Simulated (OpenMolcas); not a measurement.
Single-point calculation, with input and output: C4H12Si (part 1 of 2)

- system: C4H12Si
- method: HF/ANO-R0, RHF, sfX2C (OpenMolcas 26.06)

The geometry comes from this level: PBE0-D4/def2-TZVP.

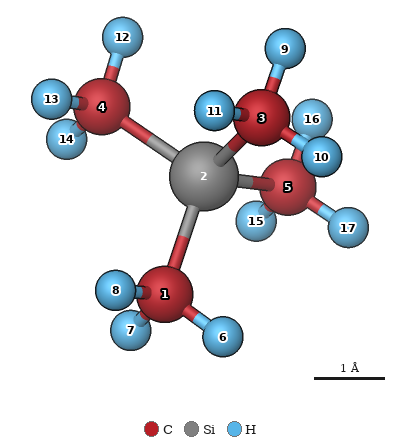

*The input geometry (ball-and-stick view, seen at a tilt; atoms are numbered from 1 in the order of the input).*

Bond lengths as drawn: C–H 1.09 Å and C–Si 1.88 Å.

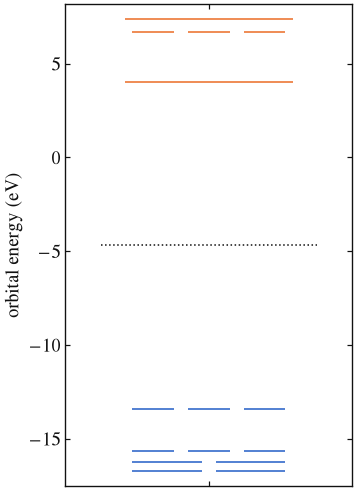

*Orbital energies near the frontier; the dotted line parts filled from empty levels, and levels within 0.02 eV of each other stand side by side.*

Highest filled −13.40 eV, lowest empty 4.02 eV, 17.42 eV apart.

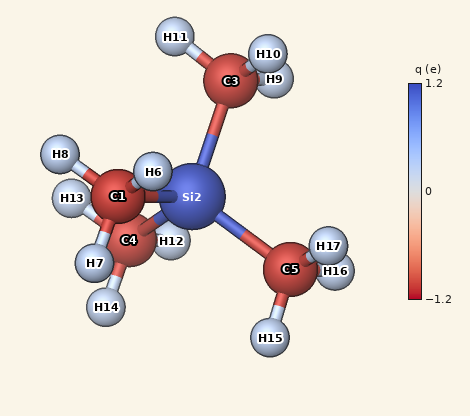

*Mulliken charges, as the colour of each atom (ball-and-stick view, seen at a tilt; atoms are numbered from 1 in the order of the input).*

By element: C −1.04, Si +1.15 and H +0.25 e.

The input that produced these results follows, with the program's output.

The input:
```
>>> EXPORT MOLCAS_PRINT=2
&GATEWAY
COORD
struct.xyz
BASIS
ANO-R0
GROUP
NoSym
&SEWARD
&SCF
PRORBITALS
0
&LOCALISATION
OCCUPIED
FREEZE
PIPEK-MEZEY
&LOCALISATION
FILEORB
$Project.LocOrb
VIRTUAL
PIPEK-MEZEY
```

File struct.xyz:
```
17

C     -0.369270     0.858680    -1.626320
Si    -0.000040     0.000030     0.000050
C      1.621840     0.640630     0.691330
C      0.128820    -1.849550    -0.284830
C     -1.381400     0.350260     1.219860
H     -0.449460     1.940930    -1.492250
H     -1.311550     0.505580    -2.054230
H      0.420030     0.671710    -2.359630
H      1.865720     0.155310     1.640370
H      1.576460     1.718340     0.870620
H      2.447590     0.452770    -0.000420
H      0.343320    -2.378710     0.647710
H      0.928170    -2.085290    -0.992750
H     -0.803640    -2.252680    -0.689400
H     -2.341810    -0.012860     0.843790
H     -1.193700    -0.138250     2.179960
H     -1.481050     1.423130     1.406160
```

Launched with:
```bash
export MOLCAS_MEM=1860
pymolcas step1.input > step1.log
```

What the program printed:
```
--- Start Module: gateway ---

                                              &GATEWAY

                       available to each process: 1.9 GB of memory, 1 thread

++    Symmetry information:
      ---------------------

                    Character Table for C1

                             E
                    a        1  x, y, xy, Rz, z, xz, Ry, yz, Rx, I
--

++    Basis set information:
      ----------------------

      Basis set label: C.ANO-R...2S1P.

      Electronic valence basis set:
      ------------------
      Associated Effective Charge   6.000000 au
      Associated Actual Charge      6.000000 au
      Nuclear Model: Finite nucleus - Gaussian distribution
        Gaussian exponent, Xi/bohr**(-2):  6.80775E+08

      Shell  nPrim  nBasis  Cartesian Spherical Contaminant
         s      12       2        X
         p       7       1        X

      Basis set label: SI.ANO-R...3S2P.

      Electronic valence basis set:
      ------------------
      Associated Effective Charge  14.000000 au
      Associated Actual Charge     14.000000 au
      Nuclear Model: Finite nucleus - Gaussian distribution
        Gaussian exponent, Xi/bohr**(-2):  4.34677E+08

      Shell  nPrim  nBasis  Cartesian Spherical Contaminant
         s      16       3        X
         p      11       2        X

      Basis set label: C.ANO-R...2S1P.

      Electronic valence basis set:
      ------------------
      Associated Effective Charge   6.000000 au
      Associated Actual Charge      6.000000 au
      Nuclear Model: Finite nucleus - Gaussian distribution
        Gaussian exponent, Xi/bohr**(-2):  6.80775E+08

      Shell  nPrim  nBasis  Cartesian Spherical Contaminant
         s      12       2        X
         p       7       1        X

      Basis set label: H.ANO-R...1S.

      Electronic valence basis set:
      ------------------
      Associated Effective Charge   1.000000 au
      Associated Actual Charge      1.000000 au
      Nuclear Model: Finite nucleus - Gaussian distribution
        Gaussian exponent, Xi/bohr**(-2):  2.12482E+09

      Shell  nPrim  nBasis  Cartesian Spherical Contaminant
         s       7       1        X
--

++    Molecular structure info:
      -------------------------

                    ************************************************
                    **** Cartesian Coordinates / bohr, angstrom ****
                    ************************************************

     Center  Label                x              y              z                     x              y              z
        1      C1              -0.697819       1.622670      -3.073299             -0.369270       0.858680      -1.626320
        2      SI2             -0.000076       0.000057       0.000094             -0.000040       0.000030       0.000050
        3      C3               3.064833       1.210615       1.306424              1.621840       0.640630       0.691330
        4      C4               0.243435      -3.495143      -0.538251              0.128820      -1.849550      -0.284830
        5      C5              -2.610468       0.661895       2.305201             -1.381400       0.350260       1.219860
        6      H6              -0.849356       3.667826      -2.819944             -0.449460       1.940930      -1.492250
        7      H7              -2.478470       0.955408      -3.881932             -1.311550       0.505580      -2.054230
        8      H8               0.793742       1.269348      -4.459054              0.420030       0.671710      -2.359630
        9      H9               3.525700       0.293493       3.099850              1.865720       0.155310       1.640370
       10      H10              2.979078       3.247192       1.645233              1.576460       1.718340       0.870620
       11      H11              4.625275       0.855611      -0.000794              2.447590       0.452770      -0.000420
       12      H12              0.648781      -4.495110       1.223995              0.343320      -2.378710       0.647710
       13      H13              1.753987      -3.940627      -1.876026              0.928170      -2.085290      -0.992750
       14      H14             -1.518660      -4.256948      -1.302777             -0.803640      -2.252680      -0.689400
       15      H15             -4.425380      -0.024302       1.594532             -2.341810      -0.012860       0.843790
       16      H16             -2.255766      -0.261255       4.119527             -1.193700      -0.138250       2.179960
       17      H17             -2.798779       2.689326       2.657257             -1.481050       1.423130       1.406160

                    *************************************************
                    **** InterNuclear Distances / bohr, angstrom ****
                    *************************************************

     Atom centers         bohr        angstrom
    6 H6        1 C1      2.066337        1.093458
    7 H7        1 C1
   10 H10       3 C3
   11 H11       3 C3
   12 H12       4 C4
   14 H14       4 C4
   15 H15       5 C5
   16 H16       5 C5
    8 H8        1 C1      2.066366        1.093474
    9 H9        3 C3
   13 H13       4 C4
   17 H17       5 C5
   14 H14      13 H13     3.337497        1.766128
   16 H16      15 H15
    7 H7        6 H6      3.337513        1.766136
    8 H8        7 H7
   10 H10       9 H9
   11 H11       9 H9
   11 H11      10 H10
   13 H13      12 H12
   17 H17      15 H15
   17 H17      16 H16
    8 H8        6 H6      3.337528        1.766144
   14 H14      12 H12
    2 SI2       1 C1      3.544781        1.875817
    4 C4        2 SI2
    3 C3        2 SI2     3.544801        1.875828
    5 C5        2 SI2
    7 H7        2 SI2     4.703749        2.489117
    8 H8        2 SI2
   12 H12       2 SI2     4.703767        2.489126
   17 H17       2 SI2
   13 H13       2 SI2     4.703780        2.489133
    9 H9        2 SI2     4.703792        2.489140
   10 H10       2 SI2
   14 H14       2 SI2
   11 H11       2 SI2     4.703811        2.489150
   15 H15       2 SI2     4.703843        2.489167
   16 H16       2 SI2
    6 H6        2 SI2     4.703874        2.489183
--

            Nuclear Potential Energy            246.39584828 au

--- Stop Module: gateway /rc=_RC_ALL_IS_WELL_ ---

--- Start Module: seward ---

                                              &SEWARD

                       available to each process: 1.9 GB of memory, 1 thread

               SEWARD will generate:
                  Multipole Moment integrals up to order  2
                  Kinetic Energy integrals
                  Nuclear Attraction integrals (finite nuclei - Gaussian type)
                  One-Electron Hamiltonian integrals
                  Velocity integrals
                  Relativistic X2C integrals
                  Orbital angular momentum around ( -0.0000   0.0000   0.0000 )
                  Velocity quadrupole around ( -0.0000   0.0000   0.0000 )
                  Atomic mean-field integrals
                  Two-Electron Repulsion integrals

                   Integrals are discarded if absolute value <: 1.00E-14
                   Integral cutoff threshold is set to       <: 1.00E-16

            Nuclear Potential Energy            246.39584828 au

      Basis set specifications :
      Symmetry species         a
      Basis functions           41

--- Stop Module: seward /rc=_RC_ALL_IS_WELL_ ---
--- Module seward spent 5 seconds ---

--- Start Module: scf ---

                                                &SCF

                       available to each process: 1.9 GB of memory, 1 thread

++    Input section:
      --------------

      Header of the integral files:

      Cartesian coordinates in angstrom:
      -----------------------------------------------------
      No.  Label        X            Y            Z
      -----------------------------------------------------
       1   C1        -0.36927000   0.85868000  -1.62632000
       2   SI2       -0.00004000   0.00003000   0.00005000
       3   C3         1.62184000   0.64063000   0.69133000
       4   C4         0.12882000  -1.84955000  -0.28483000
       5   C5        -1.38140000   0.35026000   1.21986000
       6   H6        -0.44946000   1.94093000  -1.49225000
       7   H7        -1.31155000   0.50558000  -2.05423000
       8   H8         0.42003000   0.67171000  -2.35963000
       9   H9         1.86572000   0.15531000   1.64037000
      10   H10        1.57646000   1.71834000   0.87062000
      11   H11        2.44759000   0.45277000  -0.00042000
      12   H12        0.34332000  -2.37871000   0.64771000
      13   H13        0.92817000  -2.08529000  -0.99275000
      14   H14       -0.80364000  -2.25268000  -0.68940000
      15   H15       -2.34181000  -0.01286000   0.84379000
      16   H16       -1.19370000  -0.13825000   2.17996000
      17   H17       -1.48105000   1.42313000   1.40616000
      -----------------------------------------------------
      Nuclear repulsion energy =  246.39584828
--

++    Orbital specifications:
      -----------------------

      Symmetry species               1
                                     a
      Frozen orbitals                0
      Occupied orbitals             25
      Secondary orbitals            16
      Deleted orbitals               0
      Total number of orbitals      41
      Number of basis functions     41
--

      Molecular charge                           0.000

++    Optimization specifications:
      ----------------------------

      SCF Algorithm: Conventional
      Minimized density differences are used
      Number of density matrices in core                 5
      Maximum number of NDDO SCF iterations            400
      Maximum number of HF SCF iterations              400
      Threshold for SCF energy change             1.00E-09
      Threshold for density matrix                1.00E-04
      Threshold for Fock matrix                   1.50E-04
      Threshold for linear dependence             1.00E-09
      Threshold at which DIIS is turned on        1.50E-01
      Maximum depth in the DIIS procedure                5
      Maximum depth in the BFGS Hessian update          30
      Threshold at which QNR/C2DIIS is turned on  7.50E-02
      Threshold for Norm(delta) (QNR/C2DIIS)      1.00E-03
      All orbitals punched on: SCFORB
--

      Input vectors read from INPORB
      Orbital file label: *Guess orbitals

++ Convergence information
                                   SCF        iterations: Energy and convergence statistics

Iter     Tot. SCF        One-elec.       Two-elec.     Energy      Max Dij or  Max Fij      DNorm      TNorm      AccCon     Time
         Energy          Energy          Energy        Change      Delta Norm                                                in Sec.
   1  -446.421846500 -1101.051627301   408.233932523   0.00E+00    3.75E-01*   2.15E-01*    9.29E+00   1.11E+02   None         0.
   2  -447.072564186 -1096.214475256   402.746062791  -6.51E-01*   1.44E-01*   8.56E-02*    3.44E+00   1.10E+02   EDIIS        0.
   3  -447.127570923 -1098.841063068   405.317643866  -5.50E-02*   3.79E-02*   1.72E-02*    7.09E-01   1.10E+02   c2DIIS       0.
   4  -447.133412581 -1097.894213051   404.364952191  -5.84E-03*   2.32E-02*   9.19E-03*    1.59E-01   1.10E+02   QNRc2DIIS    0.
   5  -447.134208602 -1098.423597178   404.893540298  -7.96E-04*   7.05E-03*   2.93E-03*    1.91E-02   1.10E+02   QNRc2DIIS    0.
   6  -447.134352840 -1098.286365571   404.756164453  -1.44E-04*   1.66E-03*   3.03E-04*    2.33E-03   1.10E+02   QNRc2DIIS    0.
   7  -447.134356769 -1098.280898690   404.750693643  -3.93E-06*   7.84E-05    1.56E-05     3.96E-04   1.10E+02   QNRc2DIIS    0.
   8  -447.134356776 -1098.280924060   404.750719006  -7.09E-09*   5.71E-06    1.13E-06     3.93E-05   1.10E+02   QNRc2DIIS    0.
   9  -447.134356776 -1098.280902728   404.750697674  -4.59E-11    3.98E-07    1.32E-07     8.56E-04   1.10E+02   QNRc2DIIS    0.

       Convergence after   9 Iterations
--

 *****************************************************************************************************************************
 *                                             SCF/KS-DFT Program, Final results                                             *
 *                                                       Final Results                                                       *
 *****************************************************************************************************************************

::    Total SCF energy                               -447.1343567759
      One-electron energy                           -1098.2809027277
      Two-electron energy                             404.7506976735
      Nuclear repulsion energy                        246.3958482784
      Kinetic energy (interpolated)                   450.7540672251
      Virial theorem                                    0.9919696555
      Total spin, S(S+1)                                0.0000000000
      Total spin, S                                     0.0000000000
      Max non-diagonal density matrix element           0.0000002794
      Max non-diagonal Fock matrix element              0.0000000290

      No orbitals printed

++    Molecular charges:
      ------------------

      Mulliken charges per centre
      ---------------------------

                C1      SI2     C3      C4      C5      H6      H7      H8      H9      H10     H11     H12
      Total    7.0378 12.8501  7.0378  7.0378  7.0378  0.7499  0.7499  0.7499  0.7499  0.7499  0.7499  0.7499

      N-E     -1.0378  1.1499 -1.0378 -1.0378 -1.0378  0.2501  0.2501  0.2501  0.2501  0.2501  0.2501  0.2501

                H13     H14     H15     H16     H17
      Total    0.7499  0.7499  0.7499  0.7499  0.7499

      N-E      0.2501  0.2501  0.2501  0.2501  0.2501

      Total electronic charge=   50.000000

      Total            charge=   -0.000000
--

++    Static properties:
      ------------------

      LoProp Charges per center

                   C1       SI2      C3       C4       C5       H6       H7       H8       H9       H10
      Nuclear      6.0000  14.0000   6.0000   6.0000   6.0000   1.0000   1.0000   1.0000   1.0000   1.0000
      Electronic  -6.8943 -13.0568  -6.8943  -6.8943  -6.8943  -0.7805  -0.7805  -0.7805  -0.7805  -0.7805

      Total       -0.8943   0.9432  -0.8943  -0.8943  -0.8943   0.2195   0.2195   0.2195   0.2195   0.2195

                   H11      H12      H13      H14      H15      H16      H17
      Nuclear      1.0000   1.0000   1.0000   1.0000   1.0000   1.0000   1.0000
      Electronic  -0.7805  -0.7805  -0.7805  -0.7805  -0.7805  -0.7805  -0.7805

      Total        0.2195   0.2195   0.2195   0.2195   0.2195   0.2195   0.2195
--
```

Time and hardware: the OpenMolcas run behind this (17 atoms in its input) took 7.5 s of wall time on one thread of Intel Xeon Platinum 8259CL (Skylake/Cascade Lake). The host was shared with other jobs.
